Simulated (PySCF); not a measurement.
## C3H7AlFN: geometry relaxation

The run: geometry relaxation of C3H7AlFN. Method and program: PBE0-D3(BJ)/def2-SVP geometry optimisation, gas phase (PySCF 2.14.0).

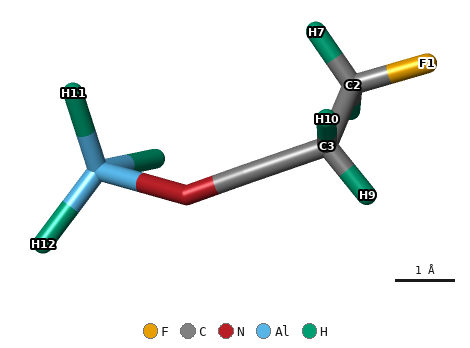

Fig. 1: The structure as given in the input (stick view, seen at a tilt; atoms are numbered from 1 in the order of the input). Sticks mark near contacts.

Input
```
{"job": {"xc": "PBE0", "basis": "def2-SVP", "d3": "d3bj", "grid": 1, "shake": 0.01, "kind": "geom"}, "charge": 0, "multiplicity": 1}
F     -3.152670    -0.579670     0.735420
C     -1.822120    -0.579330     0.573860
C     -1.350100     0.866380     0.353090
C      0.105770     0.886960     0.103030
N      1.196410     0.865820    -0.119060
Al     2.750580    -0.381830    -0.087020
H     -1.376970    -1.013790     1.482420
H     -1.578020    -1.198540    -0.296210
H     -1.862160     1.311400    -0.471440
H     -1.550500     1.467540     1.260410
H      2.838070    -0.440820     1.493230
H      3.876960     0.333340    -0.890350
H      1.930580    -1.554340    -0.783490
```

The first line tells a small driver script what to run in PySCF; the rest is the geometry in Å.

Run on 1 CPU thread, shared host.

Run as:
```bash
OMP_NUM_THREADS=1 python <driver script> task.json out
```

Output
```
step   0  E = -514.81310260  max force = 0.134117
step   1  E = -514.82279490  max force = 0.017604
step   2  E = -514.82398993  max force = 0.005744
step   3  E = -514.82558485  max force = 0.010761
step   4  E = -514.82653970  max force = 0.012686
step   5  E = -514.82642987  max force = 0.007002
step   6  E = -514.82728025  max force = 0.004619
step   7  E = -514.82741178  max force = 0.002654
step   8  E = -514.82747925  max force = 0.000494
step   9  E = -514.82748551  max force = 0.000318
optimisation converged
```

Trajectory as extended XYZ (Å, eV, eV/Å), 10 frames, from step=0 to step=9
```
13
Properties=species:S:1:pos:R:3:forces:R:3 step=0 energy=-14008.77806
F    -3.1527   -0.5797    0.7354   -1.0689   0.2112   0.0655
C    -1.8221   -0.5793    0.5739    0.4637   0.0702   0.0348
C    -1.3501    0.8664    0.3531    1.4933  -0.6710   1.2595
C     0.1058    0.8870    0.1030   -6.8966   0.7104   1.0270
N     1.1964    0.8658   -0.1191    5.1842  -0.2435  -0.9508
Al    2.7506   -0.3818   -0.0870    0.2560  -0.2523   0.0540
H    -1.3770   -1.0138    1.4824    0.3174   0.0273  -0.0939
H    -1.5780   -1.1985   -0.2962    0.2550  -0.1440  -0.1371
H    -1.8622    1.3114   -0.4714   -0.5364   0.4698  -0.9733
H    -1.5505    1.4675    1.2604   -0.0038  -0.0565  -0.1835
H     2.8381   -0.4408    1.4932    0.1168  -0.0766   0.3030
H     3.8770    0.3333   -0.8903    0.4444   0.2102  -0.2836
H     1.9306   -1.5543   -0.7835   -0.0251  -0.2551  -0.1217
13
Properties=species:S:1:pos:R:3:forces:R:3 step=1 energy=-14009.04180
F    -3.2510   -0.5134    0.7412    0.0013   0.0874  -0.0127
C    -1.8979   -0.5676    0.5876   -0.1893   0.0538   0.0020
C    -1.3854    0.8596    0.3695    0.2928  -0.0771   0.1652
C     0.0460    0.8597    0.1193    0.4292   0.2606  -0.2872
N     1.1822    0.7997   -0.1003   -0.9052  -0.1924   0.2803
Al    2.8496   -0.3808   -0.1063    0.1498  -0.0504   0.0359
H    -1.4546   -1.0042    1.4958    0.1018  -0.0331  -0.0412
H    -1.6581   -1.1986   -0.2815    0.0653  -0.0545   0.0001
H    -1.9000    1.3238   -0.4855   -0.0147   0.0003  -0.0279
H    -1.5793    1.4723    1.2650   -0.0651   0.0185  -0.0463
H     2.9977   -0.4628    1.4839    0.0412  -0.0213   0.0818
H     3.9567    0.4053   -0.9250    0.0801   0.0915  -0.0955
H     2.0994   -1.6096   -0.8097    0.0127  -0.0833  -0.0546
13
Properties=species:S:1:pos:R:3:forces:R:3 step=2 energy=-14009.07432
F    -3.2989   -0.4429    0.7399    0.0540  -0.0118   0.0086
C    -1.9485   -0.5547    0.5933   -0.0914   0.0728   0.0028
C    -1.3897    0.8528    0.3727    0.0952  -0.0334   0.0456
C     0.0364    0.8210    0.1256    0.1611   0.2437  -0.1526
N     1.1693    0.7434   -0.0838   -0.2952  -0.2954   0.1643
Al    2.8953   -0.3824   -0.1104    0.1311   0.0128   0.0069
H    -1.5141   -1.0024    1.5012    0.0053  -0.0301  -0.0094
H    -1.7207   -1.2007   -0.2696   -0.0078  -0.0133   0.0049
H    -1.8886    1.3208   -0.4905   -0.0129   0.0074  -0.0102
H    -1.5810    1.4807    1.2577   -0.0371   0.0099  -0.0182
H     3.0779   -0.4774    1.4820    0.0036   0.0000  -0.0092
H     3.9577    0.4746   -0.9381   -0.0253   0.0279  -0.0238
H     2.2099   -1.6494   -0.8260    0.0195   0.0095  -0.0096
13
Properties=species:S:1:pos:R:3:forces:R:3 step=3 energy=-14009.11772
F    -3.4038   -0.2734    0.7528   -0.0150  -0.0674   0.0224
C    -2.0722   -0.5151    0.6124    0.1120  -0.0294   0.0175
C    -1.3881    0.8315    0.3727   -0.1980   0.0172  -0.1213
C     0.0310    0.7035    0.1418   -0.3086   0.2101   0.0642
N     1.1581    0.5693   -0.0374    0.5534  -0.3987  -0.0011
Al    3.0135   -0.3833   -0.1206   -0.0475   0.1220  -0.0617
H    -1.6780   -0.9955    1.5231   -0.0435   0.0345   0.0247
H    -1.8997   -1.1995   -0.2352   -0.0484   0.0592  -0.0185
H    -1.8439    1.3119   -0.5094    0.0212   0.0063   0.0160
H    -1.5592    1.4991    1.2315    0.0311   0.0024   0.0284
H     3.2556   -0.5062    1.4656   -0.0051   0.0344  -0.0758
H     3.9071    0.6469   -0.9703   -0.0631  -0.0491   0.0762
H     2.4848   -1.7060   -0.8730    0.0115   0.0587   0.0290
13
Properties=species:S:1:pos:R:3:forces:R:3 step=4 energy=-14009.14371
F    -3.4710   -0.1600    0.7705   -0.0325  -0.0253   0.0118
C    -2.1584   -0.4854    0.6281    0.1556  -0.0995   0.0185
C    -1.3870    0.8079    0.3683   -0.2383   0.0745  -0.1447
C     0.0257    0.5947    0.1583   -0.3184   0.1738   0.1027
N     1.1478    0.4049    0.0037    0.6524  -0.3549  -0.0425
Al    3.0852   -0.3753   -0.1357   -0.1315   0.1489  -0.0490
H    -1.7912   -0.9804    1.5427   -0.0473   0.0408   0.0231
H    -2.0332   -1.1890   -0.2122   -0.0485   0.0516  -0.0135
H    -1.8038    1.2988   -0.5278    0.0361  -0.0058   0.0161
H    -1.5288    1.5053    1.2089    0.0507  -0.0128   0.0382
H     3.3949   -0.4998    1.4357   -0.0271   0.0087  -0.0423
H     3.8268    0.7851   -0.9631   -0.0485  -0.0507   0.0478
H     2.6981   -1.7236   -0.9235   -0.0026   0.0509   0.0336
13
Properties=species:S:1:pos:R:3:forces:R:3 step=5 energy=-14009.14072
F    -3.5548    0.0256    0.7877    0.2761  -0.1118  -0.0386
C    -2.2760   -0.4397    0.6521    0.0231   0.0654  -0.0563
C    -1.3729    0.7656    0.3515   -0.0787  -0.0274  -0.0865
C     0.0284    0.4148    0.1857    0.1446   0.0002   0.0800
N     1.1425    0.1341    0.0728   -0.0302  -0.0184  -0.0367
Al    3.1773   -0.3538   -0.1510   -0.1940   0.2168  -0.2200
H    -1.9595   -0.9435    1.5822   -0.0531   0.0844  -0.0189
H    -2.2296   -1.1782   -0.1703   -0.0519   0.1350   0.0691
H    -1.7179    1.2668   -0.5717    0.0432  -0.0919   0.0681
H    -1.4596    1.5108    1.1626    0.0585  -0.1098  -0.0227
H     3.5614   -0.5057    1.3997   -0.0156   0.0202  -0.0427
H     3.6578    1.0017   -0.9354   -0.1315  -0.3600   0.2034
H     3.0080   -1.7151   -1.0121    0.0095   0.1975   0.1019
13
Properties=species:S:1:pos:R:3:forces:R:3 step=6 energy=-14009.16386
F    -3.5235   -0.0101    0.7788   -0.0377   0.0078   0.0009
C    -2.2416   -0.4457    0.6437    0.0367  -0.0476   0.0061
C    -1.3674    0.7719    0.3525   -0.0578   0.0657  -0.0617
C     0.0321    0.4444    0.1852   -0.0056   0.0497   0.0425
N     1.1450    0.1755    0.0645    0.2375  -0.1093  -0.0387
Al    3.1438   -0.3559   -0.1489   -0.2167   0.0861   0.0106
H    -1.9199   -0.9444    1.5725   -0.0036   0.0141   0.0066
H    -2.1835   -1.1725   -0.1828   -0.0026   0.0028  -0.0063
H    -1.7209    1.2705   -0.5653    0.0095  -0.0215   0.0000
H    -1.4603    1.5042    1.1706    0.0155  -0.0164   0.0288
H     3.5152   -0.4968    1.4024    0.0132  -0.0011   0.0151
H     3.6547    0.9467   -0.9319    0.0069  -0.0196   0.0072
H     2.9314   -1.7043   -0.9874    0.0047  -0.0107  -0.0111
13
Properties=species:S:1:pos:R:3:forces:R:3 step=7 energy=-14009.16744
F    -3.5190   -0.0173    0.7696   -0.0311   0.0180  -0.0007
C    -2.2337   -0.4448    0.6402    0.0168  -0.0354   0.0053
C    -1.3646    0.7769    0.3501   -0.0139   0.0367  -0.0117
C     0.0367    0.4507    0.1895   -0.0133   0.0358   0.0110
N     1.1485    0.1768    0.0683    0.1358  -0.0716  -0.0167
Al    3.1277   -0.3591   -0.1460   -0.1365   0.0325   0.0466
H    -1.9130   -0.9380    1.5721    0.0013   0.0003   0.0032
H    -2.1690   -1.1720   -0.1850    0.0047  -0.0100  -0.0056
H    -1.7153    1.2726   -0.5694    0.0022  -0.0026  -0.0085
H    -1.4602    1.5063    1.1706    0.0021  -0.0019   0.0102
H     3.5074   -0.4985    1.4044    0.0066  -0.0103   0.0101
H     3.6494    0.9356   -0.9256    0.0223   0.0313  -0.0296
H     2.9103   -1.7059   -0.9848    0.0029  -0.0228  -0.0136
13
Properties=species:S:1:pos:R:3:forces:R:3 step=8 energy=-14009.16927
F    -3.5166   -0.0118    0.7530   -0.0033   0.0036  -0.0028
C    -2.2295   -0.4399    0.6357   -0.0125   0.0063  -0.0040
C    -1.3589    0.7822    0.3465    0.0232  -0.0079   0.0233
C     0.0426    0.4498    0.1971    0.0076   0.0109  -0.0147
N     1.1519    0.1632    0.0791   -0.0121  -0.0050   0.0061
Al    3.1115   -0.3636   -0.1394   -0.0125  -0.0052   0.0254
H    -1.9155   -0.9269    1.5731    0.0001  -0.0050  -0.0001
H    -2.1582   -1.1708   -0.1857    0.0052  -0.0083   0.0008
H    -1.7010    1.2744   -0.5779   -0.0062   0.0061  -0.0059
H    -1.4575    1.5121    1.1664   -0.0069   0.0059  -0.0068
H     3.5032   -0.5087    1.4087    0.0022  -0.0077  -0.0004
H     3.6337    0.9332   -0.9194    0.0115   0.0170  -0.0169
H     2.8994   -1.7099   -0.9834    0.0037  -0.0106  -0.0040
13
Properties=species:S:1:pos:R:3:forces:R:3 step=9 energy=-14009.16944
F    -3.5173   -0.0100    0.7456    0.0061   0.0014  -0.0038
C    -2.2296   -0.4377    0.6335   -0.0091   0.0059  -0.0037
C    -1.3582    0.7847    0.3459    0.0118  -0.0106   0.0122
C     0.0435    0.4521    0.1984    0.0030   0.0064  -0.0092
N     1.1523    0.1631    0.0817   -0.0164  -0.0002   0.0066
Al    3.1100   -0.3670   -0.1356    0.0054  -0.0021   0.0061
H    -1.9188   -0.9239    1.5724   -0.0013  -0.0003   0.0000
H    -2.1549   -1.1700   -0.1867    0.0033  -0.0020   0.0010
H    -1.6990    1.2761   -0.5797   -0.0038   0.0035  -0.0015
H    -1.4595    1.5154    1.1647   -0.0020   0.0033  -0.0051
H     3.5026   -0.5146    1.4120   -0.0003  -0.0038  -0.0007
H     3.6366    0.9289   -0.9181    0.0021   0.0006  -0.0027
H     2.8973   -1.7138   -0.9803    0.0012  -0.0022   0.0009
```

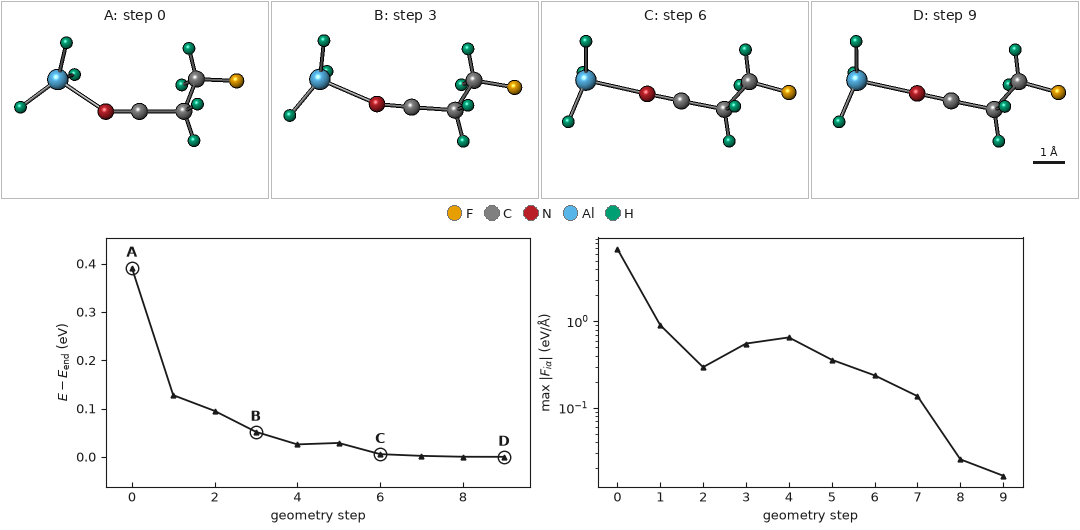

Fig. 2: Frames of the relaxation (ball-and-stick view, seen at a tilt) above the curves, on which the letters mark them (steps are counted from 0).

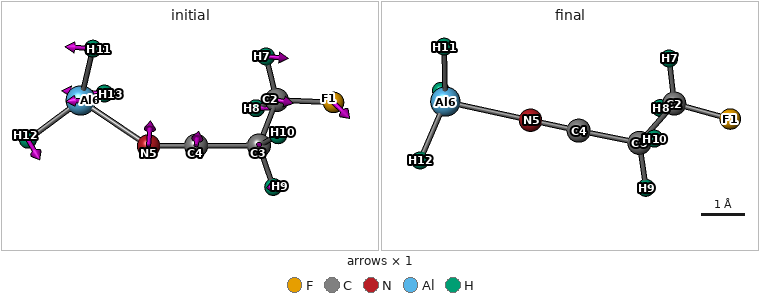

Fig. 3: Before (left) and after (right) the relaxation, at one scale (ball-and-stick view, seen at a tilt). The pink arrows give the displacements, at true length. The energy falls by 0.391 eV in 9 geometry steps. The largest force component goes from 6.9 to 0.016 eV/Å. H13 moves most after the best rigid fit: 1.02 Å. Largest moves by element: H 1.02 Å, N 0.72 Å, F 0.64 Å, C 0.45 Å, Al 0.37 Å. Among the contacts that change: N5–Al6 1.993 → 2.040 Å, Al6–H12 1.557 → 1.603 Å, C4–N5 1.113 → 1.152 Å, C3–H9 1.068 → 1.102 Å. Among the angles that change: C4–N5–Al6 140.6° → 179.4°, N5–Al6–H12 105.6° → 99.0°, N5–Al6–H13 93.0° → 98.5°. (Atoms are counted from 1 in the order of the input.)

Results in brief

```csv
quantity,value
outcome,converged
total energy,−514.827486 hartree
dipole moment,6.66 D
point group,C1
wall time,60 s
peak memory,0.49 GiB
```

Hardware used: one thread of Arm Neoverse V1. The machine was shared with other jobs.
